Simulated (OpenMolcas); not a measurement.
## Single-point calculation, with input and output: GaCl (part 1 of 3)

System: GaCl, SMILES [Cl][Ga].
Method: HF/def2-TZVP, RHF (OpenMolcas 26.06).

The geometry comes from this level: PBE0-D4/def2-TZVP.

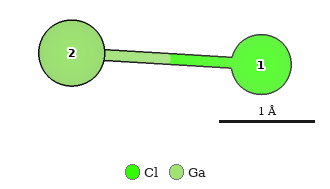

The input geometry (ball-and-stick view, seen at a tilt; atoms are numbered from 1 in the order of the input). Sticks mark near contacts.

### Input file
```
&GATEWAY
COORD
2
bohr
Cl     0.00000000     0.00000000    -0.04452195
Ga     0.00000000     0.00000000     4.14258202
BASIS=def2-TZVP
GROUP=NoSym
RICD
&SEWARD
&SCF
PRORBITALS=1
```

Run on 1 thread of Intel Xeon @ 2.50GHz (Skylake/Cascade Lake), 12 GiB of memory available, shared host.

Run as:
```bash
export MOLCAS_MEM=1860
pymolcas step1.inp > step1.log
```

### Output
```
--- Start Module: gateway ---

                                              &GATEWAY

                       available to each process: 1.9 GB of memory, 1 thread

++    Symmetry information:
      ---------------------

                    Character Table for C1

                             E
                    a        1  x, y, xy, Rz, z, xz, Ry, yz, Rx, I
--

++    Basis set information:
      ----------------------

      Basis set label: CL.DEF2-TZVP.........

      Electronic valence basis set:
      ------------------
      Associated Effective Charge  17.000000 au
      Associated Actual Charge     17.000000 au
      Nuclear Model: Point charge

      Shell  nPrim  nBasis  Cartesian Spherical Contaminant
         s      14       5        X
         p       9       5        X
         d       3       2                 X
         f       1       1                 X

      Basis set label: GA.DEF2-TZVP.........

      Electronic valence basis set:
      ------------------
      Associated Effective Charge  31.000000 au
      Associated Actual Charge     31.000000 au
      Nuclear Model: Point charge

      Shell  nPrim  nBasis  Cartesian Spherical Contaminant
         s      17       6        X
         p      12       5        X
         d       8       4                 X
         f       1       1                 X
--

++    Molecular structure info:
      -------------------------

                    ************************************************
                    **** Cartesian Coordinates / bohr, angstrom ****
                    ************************************************

     Center  Label                x              y              z                     x              y              z
        1      CL1              0.000000       0.000000      -0.044522              0.000000       0.000000      -0.023560
        2      GA2              0.000000       0.000000       4.142582              0.000000       0.000000       2.192160
--

            Nuclear Potential Energy            125.86264964 au

--- Stop Module: gateway /rc=_RC_ALL_IS_WELL_ ---
--- Module gateway spent 2 seconds ---

--- Start Module: seward ---

                                              &SEWARD

                       available to each process: 1.9 GB of memory, 1 thread

               SEWARD will generate:
                  Multipole Moment integrals up to order  2
                  Kinetic Energy integrals
                  Nuclear Attraction integrals (point charge)
                  One-Electron Hamiltonian integrals
                  Velocity integrals
                  Orbital angular momentum around (  0.0000   0.0000   2.7333 )
                  Velocity quadrupole around (  0.0000   0.0000   2.7333 )
                  RI decomposed two-electron repulsion integrals stored Cholesky style
                   - acCD auxiliary basis
                   - CD Threshold:   1.00E-04

                   Integrals are discarded if absolute value <: 1.00E-14
                   Integral cutoff threshold is set to       <: 1.00E-16

            Nuclear Potential Energy            125.86264964 au

      Basis set specifications :
      Symmetry species         a
      Basis functions           85

--- Stop Module: seward /rc=_RC_ALL_IS_WELL_ ---
--- Module seward spent 1 second ---

--- Start Module: scf ---

                                                &SCF

                       available to each process: 1.9 GB of memory, 1 thread

++    Input section:
      --------------

      Header of the integral files:

      Cartesian coordinates in angstrom:
      -----------------------------------------------------
      No.  Label        X            Y            Z
      -----------------------------------------------------
       1   CL1        0.00000000   0.00000000  -0.02356000
       2   GA2        0.00000000   0.00000000   2.19216000
      -----------------------------------------------------
      Nuclear repulsion energy =  125.86264964
--

++    Orbital specifications:
      -----------------------

      Symmetry species               1
                                     a
      Frozen orbitals                0
      Occupied orbitals             24
      Secondary orbitals            61
      Deleted orbitals               0
      Total number of orbitals      85
      Number of basis functions     85
--

      Molecular charge                           0.000

++    Optimization specifications:
      ----------------------------

      SCF Algorithm: LK-RI/DF
      LK screening threshold:                     4.50E-02
      Local-Exchange (LK) algorithm.
       - the density matrix is decomposed
      The actual AO density is used
      Number of density matrices in core                 5
      Maximum number of NDDO SCF iterations            400
      Maximum number of HF SCF iterations              400
      Threshold for SCF energy change             1.00E-09
      Threshold for density matrix                1.00E-04
      Threshold for Fock matrix                   1.50E-04
      Threshold for linear dependence             1.00E-09
      Threshold at which DIIS is turned on        1.50E-01
      Maximum depth in the DIIS procedure                5
      Maximum depth in the BFGS Hessian update          30
      Threshold at which QNR/C2DIIS is turned on  7.50E-02
      Threshold for Norm(delta) (QNR/C2DIIS)      1.00E-03
      All orbitals punched on: SCFORB
--

      Input vectors read from INPORB
      Orbital file label: *Guess orbitals

++ Convergence information
                                   SCF        iterations: Energy and convergence statistics

Iter     Tot. SCF        One-elec.       Two-elec.     Energy      Max Dij or  Max Fij      DNorm      TNorm      AccCon     Time
         Energy          Energy          Energy        Change      Delta Norm                                                in Sec.

 The total and one-electron energies are shifted by a value of      2000. a.u.

   1  -382.746262976 -1574.077337046  1065.468424427   0.00E+00    1.17E-01*   1.05E+00*    1.00E+01   3.30E+02   None         0.
   2  -382.825890713 -1570.793834980  1062.105294623  -7.96E-02*   5.35E-02*   2.08E-02*    1.00E+01   3.30E+02   EDIIS        0.
   3  -382.831893850 -1572.947380881  1064.252837386  -6.00E-03*   2.51E-02*   1.18E-02*    1.00E+01   3.30E+02   c2DIIS       0.
   4  -382.833287913 -1571.842418788  1063.146481231  -1.39E-03*   7.90E-03*   2.74E-03*    9.99E+00   3.30E+02   QNRc2DIIS    0.
   5  -382.833409061 -1572.055566740  1063.359508034  -1.21E-04*   6.51E-03*   2.00E-03*    9.99E+00   3.30E+02   QNRc2DIIS    0.
   6  -382.833445652 -1571.922646440  1063.226551144  -3.66E-05*   8.65E-04    5.24E-04*    9.99E+00   3.30E+02   QNRc2DIIS    0.
   7  -382.833447382 -1571.942512114  1063.246415088  -1.73E-06*   4.03E-04    1.23E-04     9.99E+00   3.30E+02   QNRc2DIIS    0.
   8  -382.833447629 -1571.943089255  1063.246991982  -2.47E-07*   9.49E-05    3.40E-05     9.99E+00   3.30E+02   QNRc2DIIS    0.
   9  -382.833447639 -1571.942321152  1063.246223868  -1.00E-08*   1.30E-05    3.45E-06     9.99E+00   3.30E+02   QNRc2DIIS    0.
  10  -382.833447639 -1571.942045023  1063.245947740  -2.60E-10    3.68E-06    1.41E-06     9.99E+00   3.30E+02   QNRc2DIIS    0.

       Convergence after  10 Iterations
--

 *****************************************************************************************************************************
 *                                             SCF/KS-DFT Program, Final results                                             *
 *                                                       Final Results                                                       *
 *****************************************************************************************************************************

::    Total SCF energy                              -2382.8334476393
      One-electron energy                           -3571.9420450232
      Two-electron energy                            1063.2459477397
      Nuclear repulsion energy                        125.8626496442
      Kinetic energy (interpolated)                  2382.7999864685
      Virial theorem                                    1.0000140428
      Total spin, S(S+1)                                0.0000000000
      Total spin, S                                     0.0000000000
      Max non-diagonal density matrix element           0.0000031973
      Max non-diagonal Fock matrix element              0.0000003205

      All orbitals with orbital energies smaller than  E(LUMO)+0.5 are printed

++    Molecular orbitals:
      -------------------

      Title: SCF orbitals

      Molecular orbitals for symmetry species 1: a

          Orbital            1         2         3         4         5         6         7         8         9        10
          Energy         -378.8400 -104.7955  -48.1907  -42.5170  -42.5170  -42.5158  -10.5246   -7.9910   -7.9903   -7.9903
          Occ. No.          2.0000    2.0000    2.0000    2.0000    2.0000    2.0000    2.0000    2.0000    2.0000    2.0000

        1 CL1    1s        -0.0000    0.9996    0.0000    0.0000   -0.0000   -0.0000   -0.2922    0.0004   -0.0000    0.0000
        2 CL1    2s         0.0000   -0.0296   -0.0000    0.0000   -0.0000    0.0000   -0.2259    0.0004    0.0000   -0.0000
        3 CL1    3s         0.0000   -0.0073   -0.0001    0.0000    0.0000    0.0001    0.8280   -0.0014    0.0000   -0.0000
        4 CL1    *s        -0.0001    0.0026    0.0005   -0.0000    0.0000   -0.0009    0.0154    0.0015    0.0000   -0.0000
        5 CL1    *s         0.0003   -0.0021   -0.0011    0.0000   -0.0000    0.0022   -0.0033   -0.0025   -0.0000    0.0000
        6 CL1    2px       -0.0000    0.0000   -0.0000   -0.0000    0.0000    0.0000   -0.0000   -0.0000    0.5009   -0.5015
        7 CL1    3px        0.0000    0.0000   -0.0000    0.0000   -0.0000   -0.0000   -0.0000   -0.0000    0.2483   -0.2486
        8 CL1    *px       -0.0000    0.0000   -0.0000   -0.0000    0.0001    0.0000    0.0000   -0.0000    0.0426   -0.0426
        9 CL1    *px        0.0000   -0.0000    0.0000    0.0000   -0.0001   -0.0000    0.0000    0.0000   -0.0040    0.0040
       10 CL1    *px       -0.0000    0.0000   -0.0000    0.0000   -0.0000   -0.0000   -0.0000   -0.0000    0.0015   -0.0015
       11 CL1    2py       -0.0000    0.0000   -0.0000    0.0000    0.0000   -0.0000    0.0000    0.0000    0.5015    0.5009
       12 CL1    3py        0.0000    0.0000    0.0000   -0.0000   -0.0000    0.0000    0.0000    0.0000    0.2486    0.2483
       13 CL1    *py       -0.0000    0.0000   -0.0000    0.0001    0.0000   -0.0000    0.0000    0.0000    0.0426    0.0426
       14 CL1    *py        0.0000   -0.0000   -0.0000   -0.0001   -0.0000    0.0000   -0.0000   -0.0000   -0.0040   -0.0040
       15 CL1    *py        0.0000    0.0000    0.0000   -0.0000   -0.0000    0.0000    0.0000    0.0000    0.0015    0.0015
       16 CL1    2pz       -0.0000    0.0000    0.0000   -0.0000    0.0000   -0.0000    0.0007    0.7085    0.0000   -0.0000
       17 CL1    3pz        0.0001   -0.0000   -0.0002    0.0000   -0.0000    0.0002    0.0007    0.3513    0.0000   -0.0000
       18 CL1    *pz       -0.0001    0.0001    0.0005   -0.0000    0.0000   -0.0006    0.0001    0.0612    0.0000   -0.0000
       19 CL1    *pz        0.0002   -0.0000   -0.0008    0.0000   -0.0000    0.0012    0.0003   -0.0068   -0.0000    0.0000
       20 CL1    *pz        0.0001   -0.0005   -0.0005    0.0000   -0.0000    0.0008   -0.0008    0.0012   -0.0000   -0.0000
       21 CL1    *d2-      -0.0000    0.0000   -0.0000   -0.0000   -0.0000    0.0000    0.0000   -0.0000    0.0000    0.0000
       22 CL1    *d2-       0.0000   -0.0000   -0.0000   -0.0000    0.0000   -0.0000   -0.0000    0.0000    0.0000   -0.0000
       23 CL1    *d1-       0.0000    0.0000    0.0000   -0.0002   -0.0000    0.0000   -0.0000    0.0000   -0.0001   -0.0001
       24 CL1    *d1-      -0.0000    0.0000    0.0000    0.0001    0.0000   -0.0000   -0.0000   -0.0000    0.0001    0.0001
       25 CL1    *d0        0.0002   -0.0002   -0.0007    0.0000   -0.0000    0.0009   -0.0002   -0.0011   -0.0000    0.0000
       26 CL1    *d0       -0.0000    0.0001    0.0001   -0.0000   -0.0000   -0.0001    0.0002    0.0005    0.0000   -0.0000
       27 CL1    *d1+       0.0000   -0.0000   -0.0000    0.0000   -0.0002   -0.0000    0.0000    0.0000   -0.0001    0.0001
       28 CL1    *d1+       0.0000    0.0000   -0.0000   -0.0000    0.0001    0.0000   -0.0000   -0.0000    0.0001   -0.0001
       29 CL1    *d2+       0.0000    0.0000   -0.0000   -0.0000   -0.0000   -0.0000   -0.0000   -0.0000   -0.0000    0.0000
       30 CL1    *d2+      -0.0000    0.0000   -0.0000    0.0000    0.0000   -0.0000    0.0000   -0.0000    0.0000    0.0000
       31 CL1    *f3-       0.0000   -0.0000    0.0000    0.0000   -0.0000   -0.0000   -0.0000   -0.0000    0.0000    0.0000
       32 CL1    *f2-      -0.0000    0.0000   -0.0000   -0.0000    0.0000    0.0000    0.0000   -0.0000   -0.0000    0.0000
       33 CL1    *f1-       0.0000    0.0000    0.0000   -0.0001   -0.0000    0.0000    0.0000    0.0000    0.0000    0.0000
       34 CL1    *f0        0.0001   -0.0000   -0.0002    0.0000   -0.0000    0.0002    0.0000   -0.0002   -0.0000    0.0000
       35 CL1    *f1+      -0.0000    0.0000   -0.0000    0.0000   -0.0001   -0.0000   -0.0000   -0.0000    0.0000   -0.0000
       36 CL1    *f2+      -0.0000   -0.0000    0.0000   -0.0000   -0.0000    0.0000    0.0000   -0.0000   -0.0000    0.0000
       37 CL1    *f3+      -0.0000    0.0000    0.0000   -0.0000    0.0000    0.0000   -0.0000    0.0000    0.0000   -0.0000
       38 GA2    1s         0.9976    0.0000   -0.3226   -0.0000    0.0000   -0.0003   -0.0000    0.0000   -0.0000    0.0000
       39 GA2    2s         0.0074    0.0000    1.0388    0.0000   -0.0000    0.0010    0.0000    0.0001    0.0000    0.0000
       40 GA2    3s        -0.0026    0.0000    0.0358   -0.0000    0.0000   -0.0004   -0.0000    0.0003    0.0000   -0.0000
       41 GA2    4s         0.0018   -0.0001   -0.0093    0.0000   -0.0000    0.0007   -0.0000   -0.0008   -0.0000   -0.0000
       42 GA2    *s        -0.0007   -0.0000    0.0025   -0.0000    0.0000   -0.0005   -0.0001    0.0006    0.0000   -0.0000
       43 GA2    *s         0.0001    0.0007   -0.0005   -0.0000    0.0000   -0.0010    0.0011    0.0008    0.0000    0.0000
       44 GA2    2px       -0.0000   -0.0000   -0.0000   -0.0000    0.9886    0.0000   -0.0000    0.0000   -0.0000    0.0000
       45 GA2    3px        0.0000    0.0000   -0.0000   -0.0000    0.0289    0.0000    0.0000   -0.0000    0.0000   -0.0000
       46 GA2    4px        0.0000    0.0000   -0.0000    0.0000   -0.0049   -0.0000    0.0000    0.0000   -0.0000    0.0000
       47 GA2    *px       -0.0000   -0.0000    0.0000   -0.0000    0.0013    0.0000   -0.0000   -0.0000    0.0001   -0.0001
       48 GA2    *px        0.0000    0.0000    0.0000    0.0000   -0.0004   -0.0000   -0.0000    0.0000   -0.0003    0.0003
       49 GA2    2py       -0.0000   -0.0000   -0.0000    0.9886    0.0000   -0.0000    0.0000    0.0000   -0.0000   -0.0000
       50 GA2    3py        0.0000    0.0000    0.0000    0.0289    0.0000   -0.0000   -0.0000   -0.0000    0.0000    0.0000
       51 GA2    4py       -0.0000    0.0000   -0.0000   -0.0049   -0.0000    0.0000   -0.0000    0.0000   -0.0000   -0.0000
       52 GA2    *py       -0.0000   -0.0000   -0.0000    0.0013    0.0000   -0.0000    0.0000   -0.0000    0.0001    0.0001
       53 GA2    *py       -0.0000   -0.0000   -0.0000   -0.0004   -0.0000    0.0000    0.0000    0.0000   -0.0003   -0.0003
       54 GA2    2pz       -0.0000    0.0000   -0.0009    0.0000   -0.0000    0.9886   -0.0000    0.0000   -0.0000   -0.0000
       55 GA2    3pz        0.0000   -0.0000   -0.0002    0.0000   -0.0000    0.0290    0.0000   -0.0001    0.0000    0.0000
       56 GA2    4pz       -0.0001    0.0001    0.0004   -0.0000    0.0000   -0.0054    0.0000    0.0005    0.0000   -0.0000
       57 GA2    *pz        0.0003   -0.0003   -0.0009    0.0000   -0.0000    0.0026   -0.0004   -0.0017   -0.0000   -0.0000
       58 GA2    *pz        0.0000   -0.0005   -0.0001    0.0000    0.0000    0.0001   -0.0008   -0.0005   -0.0000   -0.0000
       59 GA2    3d2-       0.0000   -0.0000    0.0000    0.0000   -0.0000   -0.0000   -0.0000    0.0000    0.0000    0.0000
       60 GA2    *d2-      -0.0000    0.0000   -0.0000   -0.0000    0.0000    0.0000    0.0000   -0.0000   -0.0000    0.0000
       61 GA2    *d2-       0.0000   -0.0000    0.0000    0.0000   -0.0000   -0.0000   -0.0000    0.0000    0.0000   -0.0000
       62 GA2    *d2-      -0.0000    0.0000   -0.0000   -0.0000    0.0000    0.0000   -0.0000   -0.0000   -0.0000    0.0000
       63 GA2    3d1-      -0.0000    0.0000   -0.0000   -0.0001   -0.0000    0.0000   -0.0000    0.0000   -0.0000   -0.0000
       64 GA2    *d1-       0.0000    0.0000    0.0000    0.0001    0.0000   -0.0000    0.0000   -0.0000    0.0002    0.0002
       65 GA2    *d1-      -0.0000   -0.0000   -0.0000   -0.0002   -0.0000    0.0000   -0.0000    0.0000   -0.0004   -0.0004
       66 GA2    *d1-       0.0000    0.0000    0.0000   -0.0000   -0.0000    0.0000    0.0000    0.0000    0.0003    0.0003
       67 GA2    3d0       -0.0000   -0.0000   -0.0000   -0.0000    0.0000   -0.0001   -0.0000   -0.0000    0.0000   -0.0000
```

The OpenMolcas run behind this (2 atoms in its input) took 7.8 s on one thread of Intel Xeon Platinum 8259CL (Skylake/Cascade Lake). The machine was shared with other jobs, which can slow a run.
